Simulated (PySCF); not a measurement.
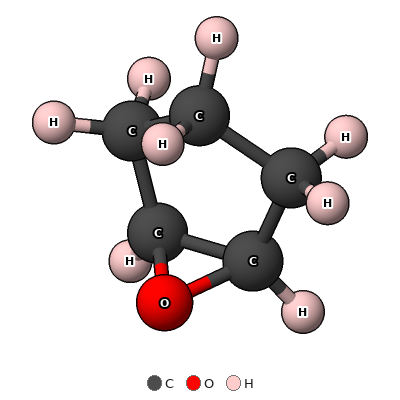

The molecule: C₅H₈O, SMILES C1C[C@@H]2O[C@@H]2C1.

Simulated rotational absorption lines between 18 and 26 GHz at 1.5 K: rigid rotor with the equilibrium constants and dipole of one optimised conformer (PBE0-D3(BJ)/def2-SVP, PySCF 2.14.0), commonest isotopes; no centrifugal distortion, hyperfine structure, internal rotation or nuclear-spin weights; lines within 1 MHz of each other are summed. Lines of different type are drawn apart.

What are the rotational constants, and what kind of rotor is it?

Answer. Rotational constants A, B, C = 5.769, 4.597, 3.279 GHz; Ray's κ = 0.06, an asymmetric top midway between the limits.

Which dipole components drive the lines?

Answer.
|μa|, |μb|, |μc| = 1.07, 0.00, 1.58 D; c-type lines carry 58 % of the intensity in this range.

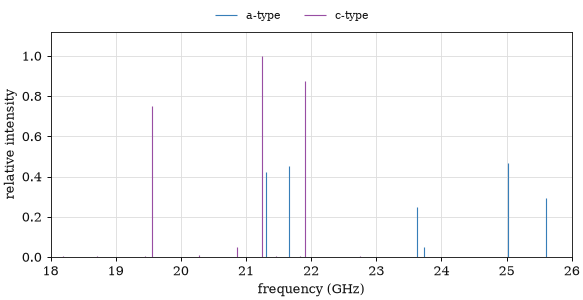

Known limits of this run: coarse grid, loose stop and no frequency check, small forces are noise and the end may be a saddle.

Cost: the PBE0-D3(BJ)/def2-SVP geometry optimisation behind this (14 atoms in its input) needed 68 s of wall time on one thread (processor not recorded).
